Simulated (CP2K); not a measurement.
# Core excitations of trimethylborane, part 2 of 2

Wanted: line positions and strengths at the B K edge of trimethylborane.

CP2K 2026.2; core excitations of trimethylborane by linear-response TDDFT with core-valence separation.

So far. Step 4 (GW2X correction, B K edge): Against PBEh(45%) in aug-cc-pVDZ, the leading line moves by +6.85 eV, to 191.31 eV. Step 5 (Another functional, B K edge): Against PBEh(45%) in aug-cc-pVDZ, the leading line moves by -3.67 eV, to 180.79 eV; the strength of B2's goes from 0.0800 to 0.0659. The next line of B2 over the strength cut lies 4.87 eV higher, against 5.69.

## Step 6: GW2X on another functional, B K edge

Level of this step: core excitations by linear-response TDDFT with core-valence separation, all-electron GAPW, PBE0, GW2X correction of the core level (CP2K).

Changed: functional from PBEh(45%) to PBE0 and GW2X switched on. The orbitals of the earlier run with this functional and basis are copied in, so most of the SCF is skipped.

Input file run.inp:

```
&GLOBAL
  PROJECT mol
  RUN_TYPE ENERGY
  PRINT_LEVEL LOW
  PREFERRED_DIAG_LIBRARY SCALAPACK
&END GLOBAL
&FORCE_EVAL
  &DFT
    BASIS_SET_FILE_NAME EMSL_BASIS_SETS
    POTENTIAL_FILE_NAME POTENTIAL
    AUTO_BASIS RI_XAS MEDIUM
    CHARGE 0
    &MGRID
      CUTOFF 300
      REL_CUTOFF 50
      NGRIDS 5
    &END MGRID
    &QS
      METHOD GAPW
    &END QS
    &POISSON
      PERIODIC NONE
      PSOLVER WAVELET
    &END POISSON
    &SCF
      SCF_GUESS RESTART
      EPS_SCF 1.0E-07
      MAX_SCF 60
    &END SCF
    &XC
      &XC_FUNCTIONAL
        &HYB_GGA_XC_PBEH
        &END HYB_GGA_XC_PBEH
      &END XC_FUNCTIONAL
      &HF
        FRACTION 0.25
        &MEMORY
          MAX_MEMORY 3600
        &END MEMORY
      &END HF
    &END XC
    &XAS_TDP
      &DONOR_STATES
        DEFINE_EXCITED BY_INDEX
        ATOM_LIST 2
        STATE_TYPES 1s
        N_SEARCH 4
        LOCALIZE
      &END DONOR_STATES
      TAMM_DANCOFF T
      N_EXCITED 30
      GRID B 150 200
      &KERNEL
        RI_REGION 3
        &XC_FUNCTIONAL
          &HYB_GGA_XC_PBEH
          &END HYB_GGA_XC_PBEH
        &END XC_FUNCTIONAL
        &EXACT_EXCHANGE
          FRACTION 0.25
        &END EXACT_EXCHANGE
      &END KERNEL
      &GW2X
      &END GW2X
    &END XAS_TDP
    &LOCALIZE
    &END LOCALIZE
  &END DFT
  &SUBSYS
    &CELL
      ABC 13 13 13
      PERIODIC NONE
    &END CELL
    &TOPOLOGY
      &CENTER_COORDINATES
      &END CENTER_COORDINATES
    &END TOPOLOGY
    &COORD
      C    -0.385700    1.509041    0.280939
      B    -0.039899   -0.000907   -0.003214
      C     1.472064   -0.446617    0.025866
      C    -1.150377   -1.068497   -0.312698
      H     0.137904    2.162018   -0.438827
      H     0.006314    1.814657    1.266349
      H    -1.455357    1.754812    0.247666
      H     2.059118    0.137956   -0.703257
      H     1.644645   -1.512450   -0.178044
      H     1.925923   -0.209161    1.003254
      H    -0.948140   -1.550044   -1.285720
      H    -1.083806   -1.896012    0.415926
      H    -2.182690   -0.694795   -0.318239
    &END COORD
    &KIND C
      BASIS_SET aug-cc-pVDZ
      POTENTIAL ALL
    &END KIND
    &KIND B
      BASIS_SET aug-cc-pVDZ
      POTENTIAL ALL
    &END KIND
    &KIND H
      BASIS_SET aug-cc-pVDZ
      POTENTIAL ALL
    &END KIND
  &END SUBSYS
&END FORCE_EVAL
```

Launch:

```bash
$ OMP_NUM_THREADS=2 cp2k.psmp -i run.inp -o run.out
```

Numbers of over 12 decimals in the logs are rounded to 6 here.

The program printed:

```text
 [... SCF ...]
 Total energy:                                              -144.424181
 [...]
  # Start of calculations for donor state of type 1s for atom   2 of kind B
    The following localized MO(s) have been associated with the donor state(s)
    based on the overlap with the components of a minimal STO basis:
                                             Spin   MO index     overlap(sum)
                                                1          4          1.01842
[...]
3                        0.001737
      Final GW2X shift for this donor MO (eV):  12.649433
    Calculations done:
    First singlet XAS excitation energy (eV):                193.435894
    Ionization potentials for XPS (GW2X):                    196.988201
  !===========================================================================!
  !     End of TDDFPT driven X-rays absorption spectroscopy calculations      !
  !===========================================================================!
 ENERGY| Total FORCE_EVAL ( QS ) energy [hartree]           -143.541318
```

Run time: 22 s. Hardware: 2 threads of Arm Neoverse V1, shared host; peak memory 1.7 GiB.

The closing ENERGY line (-143.541 Ha) differs from the SCF total energy (-144.424 Ha); it is printed after the GW2X step and isn't used here.

Against PBEh(45%) in aug-cc-pVDZ, the leading line moves by +8.98 eV, to 193.44 eV. The next line of B2 over the strength cut lies 4.87 eV higher, against 5.69.

| atom | GW2X shift (eV) | core ionisation energy (eV) | leading line (eV) | term value (eV) |
| --- | --- | --- | --- | --- |
| B2 | 12.65 | 196.99 | 193.44 | 3.55 |

## Step 7: Another basis, B K edge

Changed: basis from aug-cc-pVDZ to pc-2.

Input file run.inp:

```
&GLOBAL
  PROJECT mol
  RUN_TYPE ENERGY
  PRINT_LEVEL LOW
  PREFERRED_DIAG_LIBRARY SCALAPACK
&END GLOBAL
&FORCE_EVAL
  &DFT
    BASIS_SET_FILE_NAME EMSL_BASIS_SETS
    POTENTIAL_FILE_NAME POTENTIAL
    AUTO_BASIS RI_XAS MEDIUM
    CHARGE 0
    &MGRID
      CUTOFF 300
      REL_CUTOFF 50
      NGRIDS 5
    &END MGRID
    &QS
      METHOD GAPW
    &END QS
    &POISSON
      PERIODIC NONE
      PSOLVER WAVELET
    &END POISSON
    &SCF
      SCF_GUESS ATOMIC
      EPS_SCF 1.0E-07
      MAX_SCF 60
    &END SCF
    &XC
      &XC_FUNCTIONAL
        &HYB_GGA_XC_PBEH
          _BETA 0.45
        &END HYB_GGA_XC_PBEH
      &END XC_FUNCTIONAL
      &HF
        FRACTION 0.45
        &MEMORY
          MAX_MEMORY 3600
        &END MEMORY
      &END HF
    &END XC
    &XAS_TDP
      &DONOR_STATES
        DEFINE_EXCITED BY_INDEX
        ATOM_LIST 2
        STATE_TYPES 1s
        N_SEARCH 4
        LOCALIZE
      &END DONOR_STATES
      TAMM_DANCOFF T
      N_EXCITED 30
      GRID B 150 200
      &KERNEL
        RI_REGION 3
        &XC_FUNCTIONAL
          &HYB_GGA_XC_PBEH
            _BETA 0.45
          &END HYB_GGA_XC_PBEH
        &END XC_FUNCTIONAL
        &EXACT_EXCHANGE
          FRACTION 0.45
        &END EXACT_EXCHANGE
      &END KERNEL
    &END XAS_TDP
    &LOCALIZE
    &END LOCALIZE
  &END DFT
  &SUBSYS
    &CELL
      ABC 13 13 13
      PERIODIC NONE
    &END CELL
    &TOPOLOGY
      &CENTER_COORDINATES
      &END CENTER_COORDINATES
    &END TOPOLOGY
    &COORD
      C    -0.385700    1.509041    0.280939
      B    -0.039899   -0.000907   -0.003214
      C     1.472064   -0.446617    0.025866
      C    -1.150377   -1.068497   -0.312698
      H     0.137904    2.162018   -0.438827
      H     0.006314    1.814657    1.266349
      H    -1.455357    1.754812    0.247666
      H     2.059118    0.137956   -0.703257
      H     1.644645   -1.512450   -0.178044
      H     1.925923   -0.209161    1.003254
      H    -0.948140   -1.550044   -1.285720
      H    -1.083806   -1.896012    0.415926
      H    -2.182690   -0.694795   -0.318239
    &END COORD
    &KIND C
      BASIS_SET pc-2
      POTENTIAL ALL
    &END KIND
    &KIND B
      BASIS_SET pc-2
      POTENTIAL ALL
    &END KIND
    &KIND H
      BASIS_SET pc-2
      POTENTIAL ALL
    &END KIND
  &END SUBSYS
&END FORCE_EVAL
```

The program printed:

```text
 [... SCF ...]
 Total energy:                                              -144.497937
 [...]
  # Start of calculations for donor state of type 1s for atom   2 of kind B
    The following localized MO(s) have been associated with the donor state(s)
    based on the overlap with the components of a minimal STO basis:
                                             Spin   MO index     overlap(sum)
                                                1          4          0.99823
    The next best overlap for spin 1 is 0.00000 for MO with index    1
    Mulliken population analysis retricted to the associated MO(s) yields:
                                                  Spin  MO index     charge
                                                     1         4      0.999
    Calculations done:
    First singlet XAS excitation energy (eV):                184.452248
  !===========================================================================!
  !     End of TDDFPT driven X-rays absorption spectroscopy calculations      !
  !===========================================================================!
 ENERGY| Total FORCE_EVAL ( QS ) energy [hartree]           -144.497937
```

Elapsed: 91 s, on 2 threads; peak memory 2.8 GiB; 2.7 min of CPU time.

Against PBEh(45%) in aug-cc-pVDZ, the leading line moves by -0.01 eV, to 184.45 eV; the strength of B2's goes from 0.0800 to 0.0858. The next line of B2 over the strength cut lies 6.13 eV higher, against 5.69.

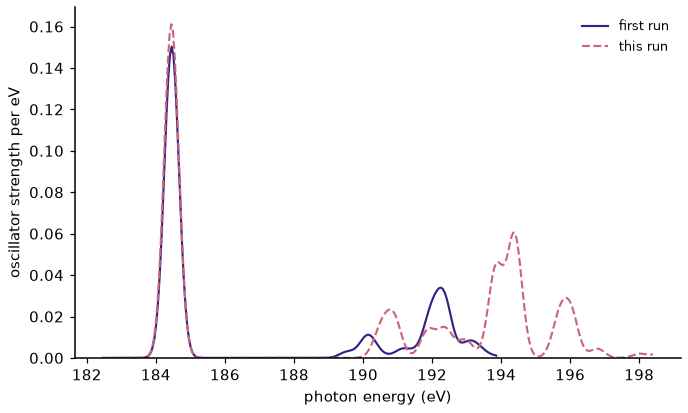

This run beside the first.

## Step 8: The B K edge level by level

| level | exact exchange (%) | B2 (eV) |
| --- | --- | --- |
| PBE0 | 25 | 180.79 |
| PBEh(45%) | 45 | 184.46 |
| PBE0 + GW2X | 25 | 193.44 |
| PBEh(45%) + GW2X | 45 | 191.31 |

Leading lines.

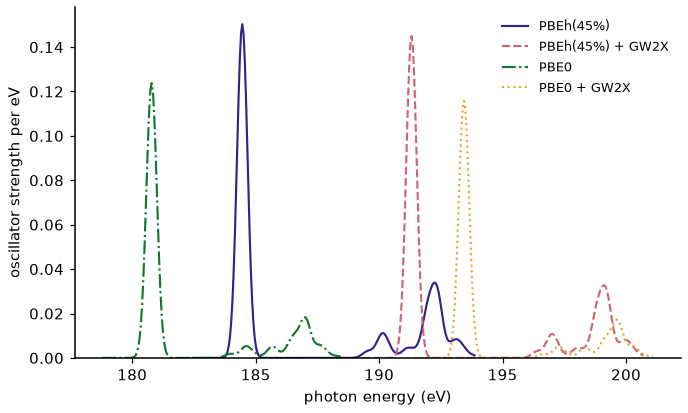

The spectrum at each level.

## Step 9: Summary of results

```json
{"B 1s ionisation energy, PBEh(45%) + GW2X": "B2 197.21 eV", "B K edge, leading lines, PBEh(45%) + GW2X": "B2 191.31 eV"}
```

**Reading.** With GW2X the ionisation energy of B2 follows the functional less (196.99 and 197.21 eV) than the term value does (3.55 and 5.90 eV). At the B K edge the leading line of B2 moves from 180.8 eV (PBE0) to 184.5 eV (PBEh(45%)); with GW2X it lies at 193.4 eV (PBE0) and 191.3 eV (PBEh(45%)). Lines are vertical, at one geometry, with no vibrational structure. GW2X ionisation energies and lines can be off by 1 to 2 eV either way, and a good line position may hide errors that cancel. These values hold no scalar relativity. Rydberg lines, and the discretised continuum above threshold, depend on the basis and the box.

[Banner, clock and machine lines of the logs are left out without a mark of their own.]

[Logs are printed without paths, hosts, clocks, repeated set-up lines and the standing remarks that a program may print on its own settings, such as how far it seeks lower states.]

[Hosts, paths, dates, database ids (printed as entryN), source tags and the programs' standing remarks are cut or masked in the printed files.]
